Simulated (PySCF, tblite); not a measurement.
# C3H3F3O2: changes of charge

Wanted: changes of charge for C3H3F3O2 (`O=COCC(F)(F)F`).

Programs: tblite 0.8.0 and PySCF 2.14.0, with routines of our own; each step states its level. All values are computed. Atoms count from 0.

## 1. The system as given

11 atoms, charge 0, multiplicity 1; geometry from: start built from the parent or by distance geometry.

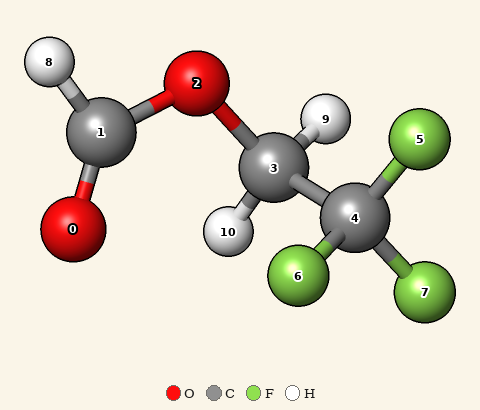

The starting geometry (oxygen red, carbon grey, fluorine green, hydrogen white).

## 2. Optimising the geometry with GFN2-xTB

Job settings and geometry (Å):

```
{"job": {"kind": "relax", "xc": "GFN2-xTB", "basis": "xTB"}, "charge": 0, "multiplicity": 1}
O      1.557300     0.756600    -1.127600
C      1.824400     0.151600    -0.137600
O      1.024800    -0.663900     0.605100
C     -0.352500    -0.697000     0.094200
C     -1.218500     0.410100     0.674300
F     -1.297800     0.352400     2.004600
F     -0.752400     1.642100     0.321700
F     -2.468200     0.321300     0.195400
H      2.841900     0.135000     0.349900
H     -0.769600    -1.674400     0.450700
H     -0.378700    -0.728500    -0.988100
```

On the command line:

```console
$ OMP_NUM_THREADS=1 python redox_run.py task.json out
```

One launch serves the whole session: the jobs run in the order shown.

Log:

```text
step      E/eV     max force
  0    -823.82925    2.321
  1    -823.95376    0.702
  2    -823.96791    0.761
  3    -823.97478    0.445
  4    -823.97925    0.250
  5    -823.98437    0.135
  6    -823.98590    0.109
  7    -823.98732    0.074
  8    -823.98793    0.074
  9    -823.98856    0.065
 10    -823.98914    0.063
 11    -823.98982    0.073
 12    -823.99062    0.077
 13    -823.99179    0.092
 14    -823.99343    0.123
 15    -823.99531    0.123
 16    -823.99705    0.103
 17    -823.99839    0.099
 18    -823.99932    0.101
 19    -824.00012    0.088
 20    -824.00088    0.076
 21    -824.00178    0.096
 22    -824.00289    0.109
 23    -824.00403    0.114
 24    -824.00453    0.189
 25    -824.00513    0.071
 26    -824.00536    0.055
 27    -824.00571    0.039
 28    -824.00587    0.054
 29    -824.00612    0.059
 30    -824.00631    0.046
 31    -824.00654    0.046
 32    -824.00675    0.047
 33    -824.00698    0.042
 34    -824.00722    0.054
 35    -824.00748    0.048
 36    -824.00768    0.042
 37    -824.00780    0.043
 38    -824.00789    0.046
 39    -824.00800    0.031
 40    -824.00812    0.071
 41    -824.00826    0.043
 42    -824.00839    0.035
 43    -824.00849    0.027
 44    -824.00852    0.024
 45    -824.00859    0.018
 46    -824.00863    0.018
 47    -824.00867    0.020
 48    -824.00870    0.020
 49    -824.00873    0.014
 50    -824.00875    0.013
 51    -824.00876    0.012
 52    -824.00877    0.007
```

Relaxation path: (not every step is listed)

| step | energy from step 0 (eV) | largest force (eV/Å) |
| --- | --- | --- |
| 0 | 0.0000 | 2.3210 |
| 1 | -0.1245 | 0.7020 |
| 2 | -0.1387 | 0.7606 |
| 3 | -0.1455 | 0.4454 |
| 4 | -0.1500 | 0.2499 |
| 5 | -0.1551 | 0.1354 |
| 6 | -0.1567 | 0.1086 |
| 7 | -0.1581 | 0.0742 |
| 8 | -0.1587 | 0.0736 |
| 11 | -0.1606 | 0.0726 |
| 14 | -0.1642 | 0.1235 |
| 17 | -0.1691 | 0.0993 |
| 20 | -0.1716 | 0.0758 |
| 23 | -0.1748 | 0.1142 |
| 26 | -0.1761 | 0.0554 |
| 29 | -0.1769 | 0.0588 |
| 32 | -0.1775 | 0.0466 |
| 35 | -0.1782 | 0.0476 |
| 38 | -0.1786 | 0.0458 |
| 41 | -0.1790 | 0.0434 |
| 44 | -0.1793 | 0.0237 |
| 47 | -0.1794 | 0.0203 |
| 48 | -0.1794 | 0.0197 |
| 49 | -0.1795 | 0.0142 |
| 50 | -0.1795 | 0.0127 |
| 51 | -0.1795 | 0.0118 |
| 52 | -0.1795 | 0.0073 |

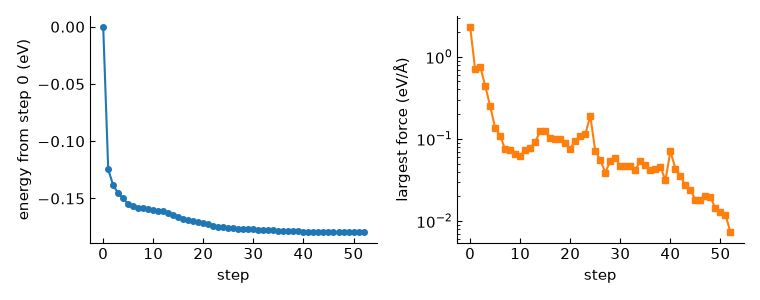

Energy and force, step by step.

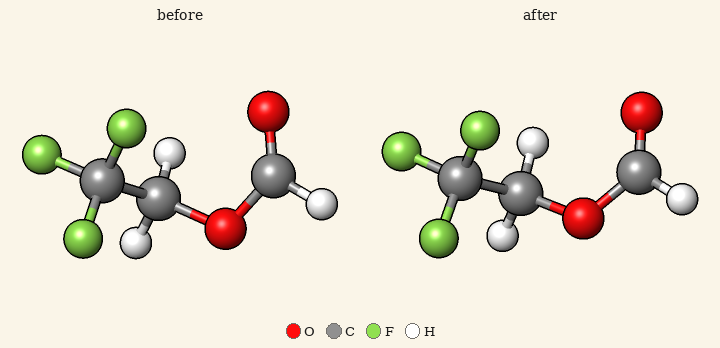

Before and after, at one scale.

Distances of close pairs at the start and the end, largest changes first:

| bond | before (Å) | after (Å) | change (Å) |
| --- | --- | --- | --- |
| O2–C3 | 1.469 | 1.415 | -0.054 |
| C4–F6 | 1.364 | 1.334 | -0.029 |
| C1–H8 | 1.128 | 1.099 | -0.029 |
| C3–H9 | 1.121 | 1.093 | -0.028 |
| C1–O2 | 1.362 | 1.336 | -0.026 |
| C3–H10 | 1.083 | 1.098 | +0.015 |
| C3–C4 | 1.521 | 1.530 | +0.010 |
| C4–F5 | 1.334 | 1.336 | +0.002 |

The next job starts from the end point, and lists it.

## 3. Vibrational analysis with GFN2-xTB

Job settings and geometry (Å):

```
{"job": {"kind": "ir", "xc": "GFN2-xTB", "basis": "xTB"}, "charge": 0, "multiplicity": 1}
O      1.712424     0.379008    -1.330453
C      1.884297     0.081187    -0.191529
O      0.974952    -0.453064     0.629348
C     -0.330051    -0.637118     0.113232
C     -1.277250     0.401934     0.717386
F     -1.404424     0.264201     2.039928
F     -0.865610     1.650671     0.490528
F     -2.503720     0.283363     0.192007
H      2.826679     0.180876     0.365198
H     -0.680015    -1.633602     0.394280
H     -0.326432    -0.512115    -0.977339
```

Log:

```text
mode    cm-1     km/mol
  1      35.9      2.92
  2      43.2      1.73
  3     158.0      4.71
  4     244.2      6.49
  5     321.3     15.17
  6     342.2      4.81
  7     404.0     20.26
  8     469.8      9.33
  9     493.7     20.39
 10     605.2     54.55
 11     729.5     14.23
 12     820.8     23.83
 13     927.3     15.28
 14     941.5     10.08
 15     997.4     99.56
 16    1081.3    260.58
 17    1106.3    307.42
 18    1133.3    105.45
 19    1177.9    154.46
 20    1210.0    128.13
 21    1293.3     43.96
 22    1326.4     21.48
 23    1387.7     12.96
 24    1804.4    453.09
 25    2880.1     51.96
 26    2934.5      5.68
 27    2986.7      0.93
ZPE 166.615  H(298)-E 189.621  G(298)-E 80.866 kJ/mol  S 364.76 J/(mol K)
```

Which atoms move in the most intense modes:

| cm⁻¹ | km/mol | atoms |
| --- | --- | --- |
| 605 | 54.5 | F7 35 %, C3 17 %, C4 14 %, F5 11 % |
| 997 | 99.6 | C3 32 %, O2 21 %, C1 16 %, H9 13 % |
| 1081 | 260.6 | C4 71 %, F7 20 % |
| 1106 | 307.4 | C4 26 %, C3 19 %, O2 18 %, H10 10 % |
| 1133 | 105.5 | O2 36 %, C4 23 %, C1 17 % |
| 1178 | 154.5 | C4 66 % |
| 1210 | 128.1 | H10 34 %, H9 33 %, C4 17 % |
| 1804 | 453.1 | C1 58 %, O0 40 % |

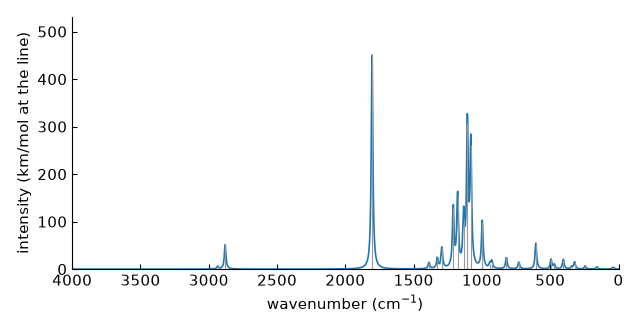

The infrared spectrum from these modes, unscaled. Lines are broadened to a width of 14 cm⁻¹ (Lorentzian).

## 4. Geometry optimisation at PBE0-D3(BJ)/ma-def2-SVP

Settings changed since step 3:

```diff
@@ -1,2 +1,2 @@
-{"job": {"kind": "ir", "xc": "GFN2-xTB", "basis": "xTB"}, "charge": 0, "multiplicity": 1}
+{"job": {"xc": "PBE0", "basis": "ma-def2-SVP", "d3": "d3bj", "grid": 1, "kind": "geom"}, "charge": 0, "multiplicity": 1}
 O      1.712424     0.379008    -1.330453
```

Log:

```text
step   0  E = -565.14198670  max force = 0.009983
step   1  E = -565.14207848  max force = 0.002683
step   2  E = -565.14219301  max force = 0.005377
step   3  E = -565.14199830  max force = 0.008588
step   4  E = -565.14243098  max force = 0.002919
step   5  E = -565.14243234  max force = 0.004866
step   6  E = -565.14251577  max force = 0.001735
step   7  E = -565.14254317  max force = 0.000440
step   8  E = -565.14256782  max force = 0.000454
step   9  E = -565.14259099  max force = 0.000521
step  10  E = -565.14261427  max force = 0.000240
step  11  E = -565.14263263  max force = 0.000382
step  12  E = -565.14264819  max force = 0.000503
step  13  E = -565.14266557  max force = 0.000417
step  14  E = -565.14268349  max force = 0.000266
step  15  E = -565.14269926  max force = 0.000222
step  16  E = -565.14271218  max force = 0.000188
optimisation converged
```

Wall time 2.6 min (1 thread of Arm Neoverse V1, shared host); peak memory 0.6 GiB.

Along the way: (the energy doesn't fall at every step)

| step | energy from step 0 (eV) | largest force component (eV/Å) |
| --- | --- | --- |
| 0 | 0.0000 | 0.5133 |
| 1 | -0.0025 | 0.1380 |
| 2 | -0.0056 | 0.2765 |
| 3 | -0.0003 | 0.4416 |
| 4 | -0.0121 | 0.1501 |
| 5 | -0.0121 | 0.2502 |
| 6 | -0.0144 | 0.0892 |
| 7 | -0.0151 | 0.0226 |
| 8 | -0.0158 | 0.0233 |
| 9 | -0.0164 | 0.0268 |
| 10 | -0.0171 | 0.0123 |
| 11 | -0.0176 | 0.0196 |
| 12 | -0.0180 | 0.0259 |
| 13 | -0.0185 | 0.0214 |
| 14 | -0.0190 | 0.0137 |
| 15 | -0.0194 | 0.0114 |
| 16 | -0.0197 | 0.0097 |

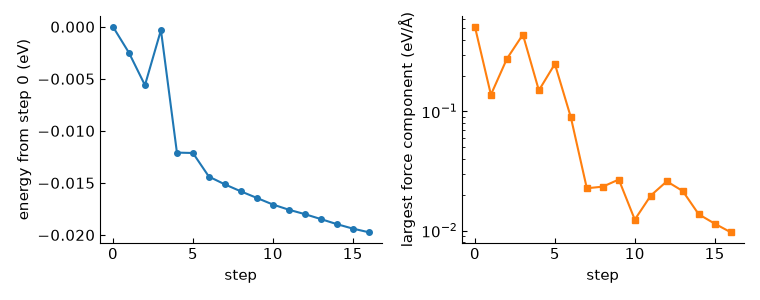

Energy and largest force along the relaxation.

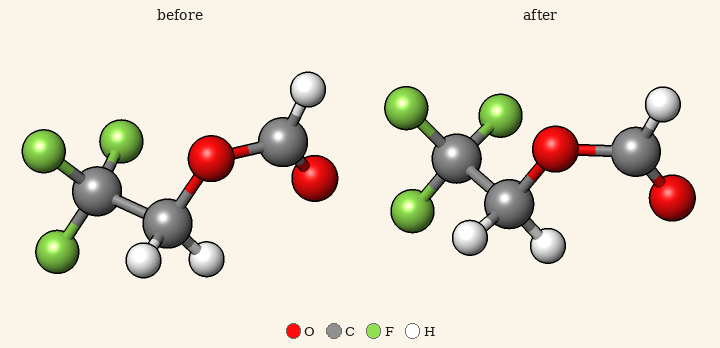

Before and after, at one scale.

Distances of close pairs at the start and the end, largest changes first:

| bond | before (Å) | after (Å) | change (Å) |
| --- | --- | --- | --- |
| C3–C4 | 1.530 | 1.516 | -0.014 |
| C1–H8 | 1.099 | 1.107 | +0.008 |
| C3–H9 | 1.093 | 1.099 | +0.006 |
| O2–C3 | 1.415 | 1.409 | -0.006 |
| C1–O2 | 1.336 | 1.342 | +0.005 |
| O0–C1 | 1.190 | 1.195 | +0.005 |
| C4–F7 | 1.340 | 1.337 | -0.003 |
| C3–H10 | 1.098 | 1.100 | +0.002 |

The end geometry stands in the next job.

| at the end point | value |
| --- | --- |
| point group (found at 0.08 Å tolerance) | C1 |
| rotational constants (GHz, main isotopes) | 4.191, 1.262, 1.199 |
| dipole moment (D) | 1.96 |

## 5. Harmonic vibrations (C₃H₃F₃O₂): PBE0-D3(BJ)/ma-def2-SVP

Job settings and geometry (Å):

```
{"job": {"xc": "PBE0", "basis": "ma-def2-SVP", "d3": "d3bj", "grid": 2, "kind": "hessian"}, "charge": 0, "multiplicity": 1}
O      1.714461    -0.488673    -1.399328
C      1.841938    -0.530296    -0.212209
O      0.842399    -0.543713     0.683079
C     -0.478594    -0.474700     0.197032
C     -1.130881     0.806304     0.679468
F     -1.176805     0.875881     2.010799
F     -0.481381     1.884837     0.239112
F     -2.386276     0.859535     0.223125
H      2.806565    -0.572324     0.329357
H     -1.048618    -1.325899     0.595096
H     -0.497266    -0.489126    -0.902410
```

Log:

```text
coarse grid: 10552 points
cycle   1  E = -564.8339251371  dE =  1.453e+00  |g| = 1.098e+00  |ddm| = 3.778e+00
cycle   2  E = -564.3933831015  dE =  4.405e-01  |g| = 1.903e+00  |ddm| = 2.883e+00
cycle   3  E = -565.0377258135  dE = -6.443e-01  |g| = 3.213e-01  |ddm| = 2.130e+00
cycle   4  E = -565.0563732362  dE = -1.865e-02  |g| = 8.718e-02  |ddm| = 3.662e-01
cycle   5  E = -565.0576714335  dE = -1.298e-03  |g| = 1.812e-02  |ddm| = 7.311e-02
cycle   6  E = -565.0577250259  dE = -5.359e-05  |g| = 6.638e-03  |ddm| = 1.959e-02
cycle   7  E = -565.0577325307  dE = -7.505e-06  |g| = 1.538e-03  |ddm| = 6.809e-03
final grid: 106968 points
cycle   8  E = -565.1426520358  dE = -1.883e-05  |g| = 1.202e-02  |ddm| = 4.304e-02
cycle   9  E = -565.1426080032  dE =  4.403e-05  |g| = 1.961e-02  |ddm| = 2.624e-02
cycle  10  E = -565.1426776842  dE = -6.968e-05  |g| = 2.437e-03  |ddm| = 1.747e-02
cycle  11  E = -565.1426787874  dE = -1.103e-06  |g| = 3.026e-04  |ddm| = 2.284e-03
cycle  12  E = -565.1426788037  dE = -1.637e-08  |g| = 1.102e-04  |ddm| = 3.870e-04
cycle  13  E = -565.1426788063  dE = -2.525e-09  |g| = 3.154e-05  |ddm| = 1.386e-04
cycle  14  E = -565.1426788064  dE = -1.637e-10  |g| = 8.367e-06  |ddm| = 2.903e-05
cycle  15  E = -565.1426788064  dE = -1.000e-11  |g| = 1.791e-06  |ddm| = 8.405e-06
converged SCF energy = -565.1426788064

mode    cm-1
  1      23.3
  2      72.4
  3     177.2
  4     266.0
  5     324.4
  6     371.9
  7     430.2
  8     540.7
  9     559.2
 10     674.8
 11     780.1
 12     873.1
 13     987.5
 14    1031.7
 15    1042.6
 16    1197.7
 17    1212.6
 18    1250.1
 19    1310.2
 20    1336.1
 21    1391.2
 22    1436.1
 23    1459.4
 24    1874.2
 25    3104.2
 26    3109.9
 27    3184.9
ZPE 179.569  H(298)-E 201.534  G(298)-E 94.298 kJ/mol  S 359.67 J/(mol K)
```

It took 7.6 min on 1 thread of Arm Neoverse V1, shared host; peak memory 2.3 GiB.

Zero-point energy 179.57 kJ/mol (xTB gave 166.62).

## 6. Single point (C₃H₃F₃O₂): wB97X-D3(BJ)/ma-def2-TZVP

Geometry: PBE0-D3(BJ)/ma-def2-SVP.

Settings changed since step 5:

```diff
@@ -1,2 +1,2 @@
-{"job": {"xc": "PBE0", "basis": "ma-def2-SVP", "d3": "d3bj", "grid": 2, "kind": "hessian"}, "charge": 0, "multiplicity": 1}
+{"job": {"kind": "sp", "xc": "wB97X", "basis": "ma-def2-TZVP", "d3": "d3bj", "grid": 2}, "charge": 0, "multiplicity": 1}
 O      1.714461    -0.488673    -1.399328
```

Log:

```text
coarse grid: 10552 points
cycle   1  E = -566.1275823799  dE =  1.709e+00  |g| = 1.317e+00  |ddm| = 2.470e+00
cycle   2  E = -566.0369139064  dE =  9.067e-02  |g| = 1.618e+00  |ddm| = 1.573e+00
cycle   3  E = -566.4384524353  dE = -4.015e-01  |g| = 1.548e-01  |ddm| = 8.478e-01
cycle   4  E = -566.4416348526  dE = -3.182e-03  |g| = 8.130e-02  |ddm| = 1.195e-01
cycle   5  E = -566.4427445137  dE = -1.110e-03  |g| = 1.267e-02  |ddm| = 5.261e-02
cycle   6  E = -566.4427824903  dE = -3.798e-05  |g| = 3.409e-03  |ddm| = 1.408e-02
cycle   7  E = -566.4427869012  dE = -4.411e-06  |g| = 1.123e-03  |ddm| = 5.981e-03
final grid: 106968 points
cycle   8  E = -566.4487879549  dE = -8.595e-05  |g| = 9.170e-03  |ddm| = 4.963e-02
cycle   9  E = -566.4487876743  dE =  2.806e-07  |g| = 9.056e-03  |ddm| = 7.792e-03
cycle  10  E = -566.4487986749  dE = -1.100e-05  |g| = 6.609e-04  |ddm| = 3.818e-03
cycle  11  E = -566.4487987399  dE = -6.497e-08  |g| = 3.414e-04  |ddm| = 5.455e-04
cycle  12  E = -566.4487987582  dE = -1.832e-08  |g| = 1.094e-04  |ddm| = 2.821e-04
cycle  13  E = -566.4487987607  dE = -2.463e-09  |g| = 2.913e-05  |ddm| = 7.710e-05
converged SCF energy = -566.4487987607
```

It took 25 s on 1 thread of Arm Neoverse V1, shared host; peak memory 1.3 GiB.

## 7. Single point (C3H3F3O2+ (doublet)): wB97X-D3(BJ)/ma-def2-TZVP

Geometry: PBE0-D3(BJ)/ma-def2-SVP, that of another charge or spin state.

Settings changed since step 6:

```diff
@@ -1,2 +1,2 @@
-{"job": {"kind": "sp", "xc": "wB97X", "basis": "ma-def2-TZVP", "d3": "d3bj", "grid": 2}, "charge": 0, "multiplicity": 1}
+{"job": {"kind": "sp", "xc": "wB97X", "basis": "ma-def2-TZVP", "d3": "d3bj", "grid": 2}, "charge": 1, "multiplicity": 2}
 O      1.714461    -0.488673    -1.399328
```

Log:

```text
final grid: 106968 points
cycle   1  E = -566.0220409534  dE = -2.693e-10  |g| = 1.057e-05  |ddm| = 1.898e-05
converged SCF energy = -566.0220409534
```

Wall time 2.6 min (1 thread of Arm Neoverse V1, shared host); peak memory 1.6 GiB.

## 8. Geometry optimisation with GFN2-xTB

This step treats C3H3F3O2+ (doublet), labelled `[O+]=COCC(F)(F)F` (the label fixes atoms and charge, not where charge and spin sit).

Job settings and geometry (Å):

```
{"job": {"kind": "relax", "xc": "GFN2-xTB", "basis": "xTB"}, "charge": 1, "multiplicity": 2}
O      1.730700    -0.494800    -1.404600
C      1.831200    -0.521600    -0.235200
O      0.859800    -0.551300     0.686300
C     -0.481100    -0.460100     0.176400
C     -1.134100     0.802500     0.690800
F     -1.187800     0.874200     2.002000
F     -0.481000     1.890700     0.228100
F     -2.374800     0.868600     0.228100
H      2.815600    -0.579200     0.328100
H     -1.058000    -1.328600     0.600400
H     -0.504200    -0.493100    -0.909300
```

Log:

```text
step      E/eV     max force
  0    -807.72131    2.093
  1    -807.82855    1.303
  2    -807.85069    0.923
  3    -807.86268    0.387
  4    -807.87333    0.353
  5    -807.88333    0.434
  6    -807.89198    0.394
  7    -807.90065    0.245
  8    -807.90655    0.192
  9    -807.91196    0.247
 10    -807.91727    0.282
 11    -807.92121    0.242
 12    -807.92370    0.173
 13    -807.92516    0.133
 14    -807.92631    0.106
 15    -807.92727    0.083
 16    -807.92789    0.074
 17    -807.92835    0.074
 18    -807.92879    0.066
 19    -807.92921    0.055
 20    -807.92954    0.051
 21    -807.92979    0.048
 22    -807.93005    0.050
 23    -807.93033    0.049
 24    -807.93055    0.033
 25    -807.93066    0.029
 26    -807.93075    0.029
 27    -807.93086    0.037
 28    -807.93103    0.041
 29    -807.93122    0.042
 30    -807.93136    0.034
 31    -807.93147    0.037
 32    -807.93158    0.040
 33    -807.93169    0.029
 34    -807.93176    0.017
 35    -807.93178    0.009
```

Step by step: (not every step is listed)

| step | energy from step 0 (eV) | largest force (eV/Å) |
| --- | --- | --- |
| 0 | 0.0000 | 2.0933 |
| 1 | -0.1072 | 1.3034 |
| 2 | -0.1294 | 0.9233 |
| 3 | -0.1414 | 0.3867 |
| 4 | -0.1520 | 0.3535 |
| 5 | -0.1620 | 0.4343 |
| 6 | -0.1707 | 0.3943 |
| 7 | -0.1793 | 0.2449 |
| 8 | -0.1852 | 0.1918 |
| 10 | -0.1960 | 0.2818 |
| 12 | -0.2024 | 0.1730 |
| 14 | -0.2050 | 0.1056 |
| 16 | -0.2066 | 0.0744 |
| 18 | -0.2075 | 0.0663 |
| 20 | -0.2082 | 0.0511 |
| 22 | -0.2087 | 0.0504 |
| 24 | -0.2092 | 0.0329 |
| 26 | -0.2094 | 0.0295 |
| 28 | -0.2097 | 0.0409 |
| 30 | -0.2101 | 0.0339 |
| 31 | -0.2102 | 0.0375 |
| 32 | -0.2103 | 0.0403 |
| 33 | -0.2104 | 0.0295 |
| 34 | -0.2105 | 0.0175 |
| 35 | -0.2105 | 0.0095 |

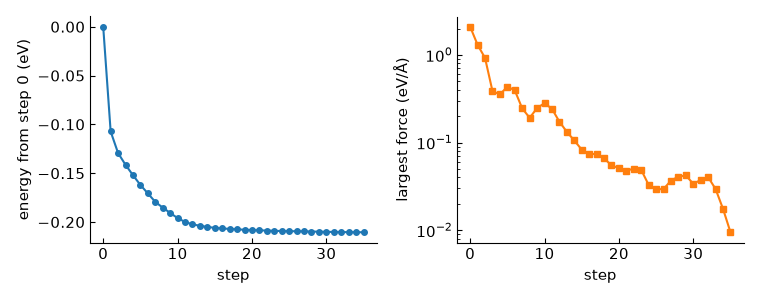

Energy and largest force along the relaxation.

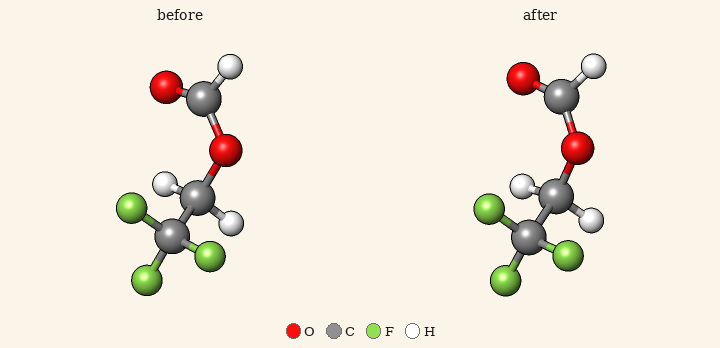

Before and after, at one scale.

Distances of close pairs at the start and the end, largest changes first:

| bond | before (Å) | after (Å) | change (Å) |
| --- | --- | --- | --- |
| C3–C4 | 1.512 | 1.592 | +0.081 |
| C1–O2 | 1.339 | 1.307 | -0.033 |
| C4–F6 | 1.351 | 1.319 | -0.031 |
| O2–C3 | 1.437 | 1.406 | -0.031 |
| C3–H9 | 1.126 | 1.100 | -0.026 |
| C3–H10 | 1.086 | 1.098 | +0.012 |
| C4–F7 | 1.326 | 1.318 | -0.008 |
| O0–C1 | 1.174 | 1.181 | +0.007 |

The final coordinates are the input of the step that follows.

## 9. Infrared spectrum with GFN2-xTB

Job settings and geometry (Å):

```
{"job": {"kind": "ir", "xc": "GFN2-xTB", "basis": "xTB"}, "charge": 1, "multiplicity": 2}
O      1.909718    -0.444583    -1.433096
C      1.847073    -0.533611    -0.257166
O      0.867516    -0.427956     0.600938
C     -0.473885    -0.476926     0.180880
C     -1.184114     0.848541     0.704289
F     -1.197588     0.882862     2.015943
F     -0.533366     1.895891     0.234932
F     -2.415764     0.837774     0.236164
H      2.783262    -0.755685     0.353583
H     -0.991509    -1.318197     0.664847
H     -0.594951    -0.500942    -0.910120
```

Log:

```text
mode    cm-1     km/mol
  1      29.8      4.44
  2      53.2      2.55
  3     159.4      5.87
  4     217.3      9.23
  5     311.6      6.01
  6     326.3     16.46
  7     371.0     34.29
  8     468.5     13.04
  9     485.6     20.87
 10     583.8     32.35
 11     646.3    193.06
 12     786.5     32.24
 13     845.6     15.45
 14     905.3    165.35
 15     927.7    379.27
 16     996.0     43.07
 17    1059.6     54.28
 18    1120.6    166.29
 19    1134.4     21.06
 20    1155.4    166.81
 21    1159.9     95.45
 22    1248.1     36.21
 23    1365.7     27.10
 24    1785.4    187.46
 25    2443.2    647.80
 26    2911.6     54.99
 27    2943.3      9.62
ZPE 158.153  H(298)-E 181.759  G(298)-E 70.103 kJ/mol  S 374.49 J/(mol K)
```

The strongest bands and the atoms that carry them (share of the mass-weighted mode):

| cm⁻¹ | km/mol | atoms |
| --- | --- | --- |
| 646 | 193.1 | C1 39 %, O2 17 %, O0 11 %, C4 10 % |
| 905 | 165.3 | H10 24 %, C3 22 %, C1 14 %, H9 14 % |
| 928 | 379.3 | C3 24 %, O2 17 %, C4 14 %, H9 13 % |
| 1121 | 166.3 | C4 59 %, F6 11 %, F7 11 % |
| 1155 | 166.8 | C4 47 %, H8 16 %, F5 12 % |
| 1160 | 95.5 | H8 61 %, C4 14 %, O2 11 % |
| 1785 | 187.5 | C1 57 %, O0 41 % |
| 2443 | 647.8 | H8 95 % |

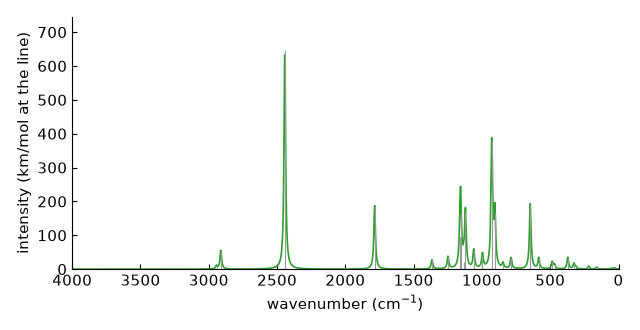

The infrared spectrum from these modes, unscaled. Lines are broadened to a width of 14 cm⁻¹ (Lorentzian).

(Continued in part 2 of 3.)
